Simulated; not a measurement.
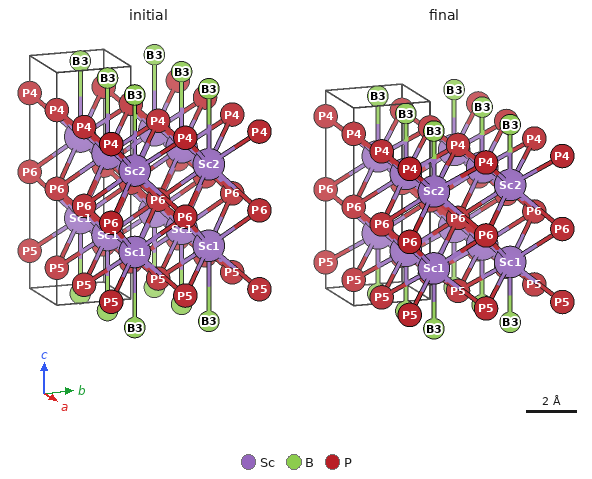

The structure of solid Sc2BP3 (a generated structure, set up in P4/mmm) (coarse preliminary run) before (left) and after (right) a relaxation, at one scale.

Style: ball-and-stick. Shown: the cell of the calculation, repeated 3 × 2 × 1 with one cell outlined, slightly off an axis.

Computed with DFT PBE, scalar-relativistic, plane waves, PAW.

Input
```yaml
crystal:
  lattice:
    - [3.20839328, 0.0, 0.0]
    - [0.0, 3.20839328, 0.0]
    - [0.0, 0.0, 9.71384475]
  atoms:
    - { symbol: Sc, position: [0.5, 0.5, 0.32482469] }
    - { symbol: Sc, position: [0.5, 0.5, 0.67517531] }
    - { symbol: B, position: [0.5, 0.5, 0.0] }
    - { symbol: P, position: [0.0, 0.0, 0.83906811] }
    - { symbol: P, position: [0.0, 0.0, 0.16093189] }
    - { symbol: P, position: [0.0, 0.0, 0.5] }
basis:
  ecutwfc: 420
kpoints:
  mp_grid: { grid: [6, 6, 2] }
hamiltonian:
  xc: pbe
scf:
  occupations: { method: gaussian, width: 0.1 }
  lower_state_search: "off"
output:
  forces: true
  stress: true
  eigenvalues: true
relax:
  adjacent_minimum: "off"
  f_tol: 0.04
  max_steps: 70
  cell: { stress_tol: 0.4 }
```

Run as
```bash
dft run input.yaml --threads 1 --pin off --max-ram 2560MiB --backend cpu --events-out ev --progress --plain --runs-dir out
```

What changed between the two?

Answer. The largest moves relative to the cell, 0.25 Å, are those of P4 and P5. P4 goes along +c. Largest moves by element: P 0.25 Å, Sc 0.16 Å. B stays in place. The drawn cell changes as follows: a = b 3.208 → 3.305 Å (+3.0 %), c 9.714 → 8.257 Å (−15.0 %); the volume changes by −9.8 %. Some distances before and after: P4–P5 3.127 → 2.159 Å, Sc1–B3 3.155 → 2.519 Å, Sc1–Sc2 3.403 → 3.218 Å, Sc1–Sc1 3.208 → 3.305 Å. New near contacts form: P4–P5 (3.13 → 2.16 Å). Bond angles that change, for instance: Sc1–P5–Sc1 109.9° → 116.7°, Sc1–P5–Sc1 70.7° → 74.0°. The space group stays P4/mmm (No. 123). The energy falls by 2.109 eV per cell of the calculation in 5 accepted moves (6 points after the start). The largest force component goes from 0.55 to 0.04 eV/Å. Pressure: −4.44 GPa at the start and 0.22 GPa at the end. The SCF was repeated once at an unchanged geometry on a basis and grid sized afresh for the cell, which shifted the energy by 0.5 meV per cell of the calculation at most.

Timing: the PBE cell relaxation behind this (6 atoms in its input) took 14 s on one thread of Intel Xeon 6975P-C (Granite Rapids), with a peak memory of 0.46 GiB. The host was shared with other jobs. The program was a development build.
